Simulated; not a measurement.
AlH2ClO: molecular dynamics (part 1 of 3)

- system: AlH2ClO
- method: RKS r2SCAN/def2-SVP

It belongs to a series of runs on one base structure; here: dynamics from the highest image of the converged band. Figures and captions count atoms from 1; the log counts them from 0 in places.

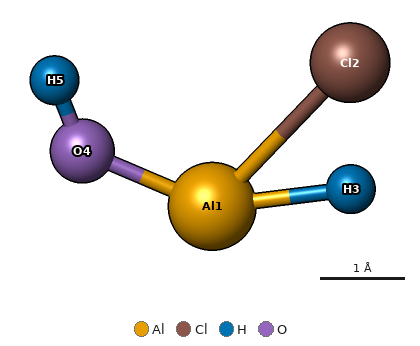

The structure as given in the input (ball-and-stick view, seen at a tilt; atoms are numbered from 1 in the order of the input). Sticks mark near contacts. Bond lengths as drawn: Al–Cl 2.57 Å, Al–H 1.70 Å, Al–O 1.69 Å and H–O 0.96 Å.

## Input file
```yaml
crystal:
  periodic: [false, false, false]
  atoms:
    - { symbol: Al, position_ang: [0.293595, 0.073188, -0.714147] }
    - { symbol: Cl, position_ang: [1.068673, -0.22684, 1.721887] }
    - { symbol: H, position_ang: [1.683317, 0.216021, 0.261053] }
    - { symbol: O, position_ang: [-1.352921, -0.310701, -0.799785] }
    - { symbol: H, position_ang: [-1.987364, -0.598369, -0.136308] }
basis:
  gaussian: { orbitals: def2-SVP }
hamiltonian:
  xc: r2scan
md:
  timestep: 0.5
  n_steps: 194
  ensemble: nve
  temperature: 100.0
  initial_velocities: maxwell_boltzmann
  seed: 3070
```

Command:
```bash
dft run input.yaml --threads 1 --pin off --max-ram 2048MiB --backend cpu --events-out ev --progress --plain --runs-dir out
```

## What the program printed
```
Engine: dft, aarch64-unknown-linux-gnu
Functional definition: r2SCAN
  parameter k0 = 0.174
  parameter k1 = 0.065
  parameter a1 = 4.9479
  exchange = r2scan_x(k0 = k0, k1 = k1, a1 = a1)
  correlation = r2scan_c
647 factors; their error is unknown
mean field evaluation 1: about -21183.4964 eV, gradient 5.6e1 eV
mean field evaluation 2: about -21134.8485 eV, gradient 1.5e2 eV
mean field evaluation 4: about -21187.6903 eV, gradient 1.9e1 eV
mean field evaluation 8: about -21189.3166 eV, gradient 5.4e-2 eV
mean field evaluation 16: about -21189.2824 eV, gradient 2.2e-5 eV
mean field -21189.28239862 eV, -778.6917655379 hartree, gradient 2.2e-5 eV, S^2 0.000000; 0 other end points of the search recorded, 0 dependent functions left out
the calculation of the forces begins
reference -21189.28240846 eV, -778.6917658995 hartree; 20, 20 occupied and 40, 40 virtual orbitals, 647 factors
md step     0: t =     0.00 fs  T =   100.0 K  F+E_penalty+E_count = -21189.28239862 eV  E_kin = 0.038778 eV  conserved = -21189.24362062 eV  (27 SCF iters)
these checks for a lower state are left out or cut short: starts, cluster_reference, orbital_swaps, neighbouring_geometries, increment
647 factors; their error is unknown
mean field -21189.28141084 eV, -778.6917292377 hartree, gradient 1.3e-5 eV, S^2 0.000000; 0 other end points of the search recorded, 0 dependent functions left out
the calculation of the forces begins
reference -21189.28142069 eV, -778.6917295994 hartree; 20, 20 occupied and 40, 40 virtual orbitals, 647 factors
md step     1: t =     0.50 fs  T =    97.5 K  F+E_penalty+E_count = -21189.28141084 eV  E_kin = 0.037818 eV  conserved = -21189.24359272 eV  (31 SCF iters)
[... from here on the SCF iterations and repeated set-up lines of each step are left out, up to the last step ...]
md step     2: t =     1.00 fs  T =    91.3 K  F+E_penalty+E_count = -21189.27891814 eV  E_kin = 0.035406 eV  conserved = -21189.24351180 eV  (31 SCF iters)
md step     3: t =     1.50 fs  T =    84.5 K  F+E_penalty+E_count = -21189.27617909 eV  E_kin = 0.032758 eV  conserved = -21189.24342143 eV  (31 SCF iters)
md step     4: t =     2.00 fs  T =    80.5 K  F+E_penalty+E_count = -21189.27458287 eV  E_kin = 0.031207 eV  conserved = -21189.24337588 eV  (31 SCF iters)
md step     5: t =     2.50 fs  T =    81.0 K  F+E_penalty+E_count = -21189.27482606 eV  E_kin = 0.031423 eV  conserved = -21189.24340349 eV  (31 SCF iters)
md step     6: t =     3.00 fs  T =    85.1 K  F+E_penalty+E_count = -21189.27648784 eV  E_kin = 0.033002 eV  conserved = -21189.24348546 eV  (32 SCF iters)
md step     7: t =     3.50 fs  T =    89.6 K  F+E_penalty+E_count = -21189.27831190 eV  E_kin = 0.034742 eV  conserved = -21189.24357002 eV  (32 SCF iters)
md step     8: t =     4.00 fs  T =    91.2 K  F+E_penalty+E_count = -21189.27898816 eV  E_kin = 0.035379 eV  conserved = -21189.24360868 eV  (32 SCF iters)
md step     9: t =     4.50 fs  T =    88.5 K  F+E_penalty+E_count = -21189.27789823 eV  E_kin = 0.034314 eV  conserved = -21189.24358421 eV  (32 SCF iters)
md step    10: t =     5.00 fs  T =    82.2 K  F+E_penalty+E_count = -21189.27539641 eV  E_kin = 0.031883 eV  conserved = -21189.24351378 eV  (32 SCF iters)
md step    11: t =     5.50 fs  T =    75.1 K  F+E_penalty+E_count = -21189.27256027 eV  E_kin = 0.029127 eV  conserved = -21189.24343355 eV  (32 SCF iters)
md step    12: t =     6.00 fs  T =    70.3 K  F+E_penalty+E_count = -21189.27063406 eV  E_kin = 0.027255 eV  conserved = -21189.24337942 eV  (31 SCF iters)
md step    13: t =     6.50 fs  T =    69.9 K  F+E_penalty+E_count = -21189.27046345 eV  E_kin = 0.027090 eV  conserved = -21189.24337333 eV  (32 SCF iters)
md step    14: t =     7.00 fs  T =    74.1 K  F+E_penalty+E_count = -21189.27214490 eV  E_kin = 0.028728 eV  conserved = -21189.24341678 eV  (31 SCF iters)
md step    15: t =     7.50 fs  T =    81.3 K  F+E_penalty+E_count = -21189.27500061 eV  E_kin = 0.031510 eV  conserved = -21189.24349086 eV  (31 SCF iters)
md step    16: t =     8.00 fs  T =    88.5 K  F+E_penalty+E_count = -21189.27788426 eV  E_kin = 0.034323 eV  conserved = -21189.24356092 eV  (32 SCF iters)
md step    17: t =     8.50 fs  T =    93.2 K  F+E_penalty+E_count = -21189.27972654 eV  E_kin = 0.036137 eV  conserved = -21189.24358970 eV  (29 SCF iters)
md step    18: t =     9.00 fs  T =    94.3 K  F+E_penalty+E_count = -21189.28011117 eV  E_kin = 0.036555 eV  conserved = -21189.24355600 eV  (31 SCF iters)
md step    19: t =     9.50 fs  T =    93.1 K  F+E_penalty+E_count = -21189.27958754 eV  E_kin = 0.036116 eV  conserved = -21189.24347171 eV  (31 SCF iters)
md step    20: t =    10.00 fs  T =    93.1 K  F+E_penalty+E_count = -21189.27947087 eV  E_kin = 0.036089 eV  conserved = -21189.24338224 eV  (31 SCF iters)
md step    21: t =    10.50 fs  T =    97.5 K  F+E_penalty+E_count = -21189.28114083 eV  E_kin = 0.037799 eV  conserved = -21189.24334158 eV  (32 SCF iters)
md step    22: t =    11.00 fs  T =   107.9 K  F+E_penalty+E_count = -21189.28522287 eV  E_kin = 0.041847 eV  conserved = -21189.24337581 eV  (31 SCF iters)
md step    23: t =    11.50 fs  T =   123.1 K  F+E_penalty+E_count = -21189.29120042 eV  E_kin = 0.047737 eV  conserved = -21189.24346314 eV  (31 SCF iters)
md step    24: t =    12.00 fs  T =   139.7 K  F+E_penalty+E_count = -21189.29774066 eV  E_kin = 0.054190 eV  conserved = -21189.24355066 eV  (32 SCF iters)
md step    25: t =    12.50 fs  T =   154.5 K  F+E_penalty+E_count = -21189.30349284 eV  E_kin = 0.059901 eV  conserved = -21189.24359202 eV  (32 SCF iters)
md step    26: t =    13.00 fs  T =   165.7 K  F+E_penalty+E_count = -21189.30780985 eV  E_kin = 0.064238 eV  conserved = -21189.24357234 eV  (31 SCF iters)
md step    27: t =    13.50 fs  T =   174.0 K  F+E_penalty+E_count = -21189.31098889 eV  E_kin = 0.067477 eV  conserved = -21189.24351141 eV  (31 SCF iters)
md step    28: t =    14.00 fs  T =   181.9 K  F+E_penalty+E_count = -21189.31398431 eV  E_kin = 0.070538 eV  conserved = -21189.24344652 eV  (31 SCF iters)
md step    29: t =    14.50 fs  T =   191.9 K  F+E_penalty+E_count = -21189.31783423 eV  E_kin = 0.074421 eV  conserved = -21189.24341324 eV  (30 SCF iters)
md step    30: t =    15.00 fs  T =   205.4 K  F+E_penalty+E_count = -21189.32310129 eV  E_kin = 0.079669 eV  conserved = -21189.24343211 eV  (31 SCF iters)
md step    31: t =    15.50 fs  T =   221.9 K  F+E_penalty+E_count = -21189.32954833 eV  E_kin = 0.086047 eV  conserved = -21189.24350158 eV  (31 SCF iters)
md step    32: t =    16.00 fs  T =   238.7 K  F+E_penalty+E_count = -21189.33615925 eV  E_kin = 0.092560 eV  conserved = -21189.24359879 eV  (31 SCF iters)
md step    33: t =    16.50 fs  T =   252.3 K  F+E_penalty+E_count = -21189.34150527 eV  E_kin = 0.097820 eV  conserved = -21189.24368481 eV  (30 SCF iters)
md step    34: t =    17.00 fs  T =   259.5 K  F+E_penalty+E_count = -21189.34435778 eV  E_kin = 0.100640 eV  conserved = -21189.24371811 eV  (28 SCF iters)
md step    35: t =    17.50 fs  T =   259.6 K  F+E_penalty+E_count = -21189.34432359 eV  E_kin = 0.100648 eV  conserved = -21189.24367523 eV  (29 SCF iters)
md step    36: t =    18.00 fs  T =   254.3 K  F+E_penalty+E_count = -21189.34218534 eV  E_kin = 0.098617 eV  conserved = -21189.24356850 eV  (29 SCF iters)
md step    37: t =    18.50 fs  T =   248.2 K  F+E_penalty+E_count = -21189.33968633 eV  E_kin = 0.096240 eV  conserved = -21189.24344631 eV  (29 SCF iters)
md step    38: t =    19.00 fs  T =   246.0 K  F+E_penalty+E_count = -21189.33877674 eV  E_kin = 0.095409 eV  conserved = -21189.24336741 eV  (29 SCF iters)
md step    39: t =    19.50 fs  T =   251.1 K  F+E_penalty+E_count = -21189.34071940 eV  E_kin = 0.097356 eV  conserved = -21189.24336304 eV  (28 SCF iters)
md step    40: t =    20.00 fs  T =   263.5 K  F+E_penalty+E_count = -21189.34561288 eV  E_kin = 0.102194 eV  conserved = -21189.24341921 eV  (30 SCF iters)
md step    41: t =    20.50 fs  T =   281.4 K  F+E_penalty+E_count = -21189.35260211 eV  E_kin = 0.109110 eV  conserved = -21189.24349204 eV  (29 SCF iters)
md step    42: t =    21.00 fs  T =   301.7 K  F+E_penalty+E_count = -21189.36054575 eV  E_kin = 0.117004 eV  conserved = -21189.24354173 eV  (29 SCF iters)
md step    43: t =    21.50 fs  T =   322.6 K  F+E_penalty+E_count = -21189.36863833 eV  E_kin = 0.125084 eV  conserved = -21189.24355458 eV  (29 SCF iters)
md step    44: t =    22.00 fs  T =   343.2 K  F+E_penalty+E_count = -21189.37664052 eV  E_kin = 0.133097 eV  conserved = -21189.24354305 eV  (29 SCF iters)
md step    45: t =    22.50 fs  T =   364.1 K  F+E_penalty+E_count = -21189.38470449 eV  E_kin = 0.141174 eV  conserved = -21189.24353079 eV  (29 SCF iters)
md step    46: t =    23.00 fs  T =   385.4 K  F+E_penalty+E_count = -21189.39300537 eV  E_kin = 0.149467 eV  conserved = -21189.24353852 eV  (30 SCF iters)
md step    47: t =    23.50 fs  T =   407.0 K  F+E_penalty+E_count = -21189.40140806 eV  E_kin = 0.157833 eV  conserved = -21189.24357503 eV  (30 SCF iters)
md step    48: t =    24.00 fs  T =   427.3 K  F+E_penalty+E_count = -21189.40932302 eV  E_kin = 0.165689 eV  conserved = -21189.24363391 eV  (30 SCF iters)
md step    49: t =    24.50 fs  T =   443.9 K  F+E_penalty+E_count = -21189.41581606 eV  E_kin = 0.172123 eV  conserved = -21189.24369280 eV  (30 SCF iters)
md step    50: t =    25.00 fs  T =   454.5 K  F+E_penalty+E_count = -21189.41997022 eV  E_kin = 0.176251 eV  conserved = -21189.24371886 eV  (30 SCF iters)
md step    51: t =    25.50 fs  T =   458.3 K  F+E_penalty+E_count = -21189.42140253 eV  E_kin = 0.177720 eV  conserved = -21189.24368247 eV  (30 SCF iters)
md step    52: t =    26.00 fs  T =   456.8 K  F+E_penalty+E_count = -21189.42071653 eV  E_kin = 0.177140 eV  conserved = -21189.24357637 eV  (29 SCF iters)
md step    53: t =    26.50 fs  T =   454.3 K  F+E_penalty+E_count = -21189.41959271 eV  E_kin = 0.176162 eV  conserved = -21189.24343039 eV  (29 SCF iters)
md step    54: t =    27.00 fs  T =   456.5 K  F+E_penalty+E_count = -21189.42030822 eV  E_kin = 0.177003 eV  conserved = -21189.24330506 eV  (29 SCF iters)
md step    55: t =    27.50 fs  T =   468.2 K  F+E_penalty+E_count = -21189.42480407 eV  E_kin = 0.181545 eV  conserved = -21189.24325889 eV  (29 SCF iters)
md step    56: t =    28.00 fs  T =   491.2 K  F+E_penalty+E_count = -21189.43379860 eV  E_kin = 0.190488 eV  conserved = -21189.24331023 eV  (29 SCF iters)
md step    57: t =    28.50 fs  T =   523.7 K  F+E_penalty+E_count = -21189.44651069 eV  E_kin = 0.203084 eV  conserved = -21189.24342665 eV  (29 SCF iters)
md step    58: t =    29.00 fs  T =   561.1 K  F+E_penalty+E_count = -21189.46114834 eV  E_kin = 0.217597 eV  conserved = -21189.24355150 eV  (29 SCF iters)
md step    59: t =    29.50 fs  T =   598.6 K  F+E_penalty+E_count = -21189.47577515 eV  E_kin = 0.232133 eV  conserved = -21189.24364225 eV  (29 SCF iters)
md step    60: t =    30.00 fs  T =   632.6 K  F+E_penalty+E_count = -21189.48898394 eV  E_kin = 0.245295 eV  conserved = -21189.24368918 eV  (29 SCF iters)
md step    61: t =    30.50 fs  T =   661.1 K  F+E_penalty+E_count = -21189.50008035 eV  E_kin = 0.256373 eV  conserved = -21189.24370697 eV  (29 SCF iters)
md step    62: t =    31.00 fs  T =   683.8 K  F+E_penalty+E_count = -21189.50888250 eV  E_kin = 0.265169 eV  conserved = -21189.24371304 eV  (28 SCF iters)
md step    63: t =    31.50 fs  T =   700.7 K  F+E_penalty+E_count = -21189.51544718 eV  E_kin = 0.271734 eV  conserved = -21189.24371272 eV  (28 SCF iters)
md step    64: t =    32.00 fs  T =   712.4 K  F+E_penalty+E_count = -21189.51996288 eV  E_kin = 0.276266 eV  conserved = -21189.24369656 eV  (29 SCF iters)
md step    65: t =    32.50 fs  T =   720.0 K  F+E_penalty+E_count = -21189.52285749 eV  E_kin = 0.279207 eV  conserved = -21189.24365082 eV  (28 SCF iters)
md step    66: t =    33.00 fs  T =   725.7 K  F+E_penalty+E_count = -21189.52497714 eV  E_kin = 0.281405 eV  conserved = -21189.24357224 eV  (29 SCF iters)
md step    67: t =    33.50 fs  T =   732.7 K  F+E_penalty+E_count = -21189.52762217 eV  E_kin = 0.284145 eV  conserved = -21189.24347678 eV  (28 SCF iters)
md step    68: t =    34.00 fs  T =   745.0 K  F+E_penalty+E_count = -21189.53231081 eV  E_kin = 0.288915 eV  conserved = -21189.24339557 eV  (28 SCF iters)
md step    69: t =    34.50 fs  T =   765.8 K  F+E_penalty+E_count = -21189.54031647 eV  E_kin = 0.296954 eV  conserved = -21189.24336269 eV  (28 SCF iters)
md step    70: t =    35.00 fs  T =   796.2 K  F+E_penalty+E_count = -21189.55214937 eV  E_kin = 0.308747 eV  conserved = -21189.24340274 eV  (30 SCF iters)
md step    71: t =    35.50 fs  T =   834.6 K  F+E_penalty+E_count = -21189.56717299 eV  E_kin = 0.323653 eV  conserved = -21189.24352042 eV  (29 SCF iters)
md step    72: t =    36.00 fs  T =   876.4 K  F+E_penalty+E_count = -21189.58352906 eV  E_kin = 0.339838 eV  conserved = -21189.24369149 eV  (30 SCF iters)
md step    73: t =    36.50 fs  T =   914.6 K  F+E_penalty+E_count = -21189.59851910 eV  E_kin = 0.354657 eV  conserved = -21189.24386166 eV  (29 SCF iters)
md step    74: t =    37.00 fs  T =   942.5 K  F+E_penalty+E_count = -21189.60945256 eV  E_kin = 0.365488 eV  conserved = -21189.24396438 eV  (29 SCF iters)
md step    75: t =    37.50 fs  T =   956.0 K  F+E_penalty+E_count = -21189.61468082 eV  E_kin = 0.370727 eV  conserved = -21189.24395365 eV  (30 SCF iters)
md step    76: t =    38.00 fs  T =   955.4 K  F+E_penalty+E_count = -21189.61432105 eV  E_kin = 0.370493 eV  conserved = -21189.24382799 eV  (30 SCF iters)
md step    77: t =    38.50 fs  T =   945.6 K  F+E_penalty+E_count = -21189.61029671 eV  E_kin = 0.366667 eV  conserved = -21189.24363007 eV  (28 SCF iters)
md step    78: t =    39.00 fs  T =   934.2 K  F+E_penalty+E_count = -21189.60569157 eV  E_kin = 0.362267 eV  conserved = -21189.24342468 eV  (28 SCF iters)
md step    79: t =    39.50 fs  T =   929.5 K  F+E_penalty+E_count = -21189.60373408 eV  E_kin = 0.360460 eV  conserved = -21189.24327450 eV  (29 SCF iters)
md step    80: t =    40.00 fs  T =   937.6 K  F+E_penalty+E_count = -21189.60679983 eV  E_kin = 0.363578 eV  conserved = -21189.24322195 eV  (28 SCF iters)
md step    81: t =    40.50 fs  T =   960.5 K  F+E_penalty+E_count = -21189.61572442 eV  E_kin = 0.372443 eV  conserved = -21189.24328104 eV  (28 SCF iters)
md step    82: t =    41.00 fs  T =   995.8 K  F+E_penalty+E_count = -21189.62957686 eV  E_kin = 0.386142 eV  conserved = -21189.24343501 eV  (27 SCF iters)
md step    83: t =    41.50 fs  T =  1037.4 K  F+E_penalty+E_count = -21189.64593543 eV  E_kin = 0.402296 eV  conserved = -21189.24363930 eV  (28 SCF iters)
md step    84: t =    42.00 fs  T =  1077.4 K  F+E_penalty+E_count = -21189.66161161 eV  E_kin = 0.417781 eV  conserved = -21189.24383067 eV  (29 SCF iters)
md step    85: t =    42.50 fs  T =  1108.1 K  F+E_penalty+E_count = -21189.67365201 eV  E_kin = 0.429705 eV  conserved = -21189.24394724 eV  (29 SCF iters)
md step    86: t =    43.00 fs  T =  1125.2 K  F+E_penalty+E_count = -21189.68030165 eV  E_kin = 0.436349 eV  conserved = -21189.24395255 eV  (28 SCF iters)
md step    87: t =    43.50 fs  T =  1128.7 K  F+E_penalty+E_count = -21189.68155577 eV  E_kin = 0.437705 eV  conserved = -21189.24385123 eV  (28 SCF iters)
md step    88: t =    44.00 fs  T =  1122.8 K  F+E_penalty+E_count = -21189.67906771 eV  E_kin = 0.435383 eV  conserved = -21189.24368479 eV  (28 SCF iters)
```

The r2SCAN/def2-SVP dynamics run behind this (5 atoms in its input) took 8.4 min (wall time) on one thread of Arm Neoverse V2, with a peak memory of 0.11 GiB. The host was shared, so the time is rough. The program was a development build.
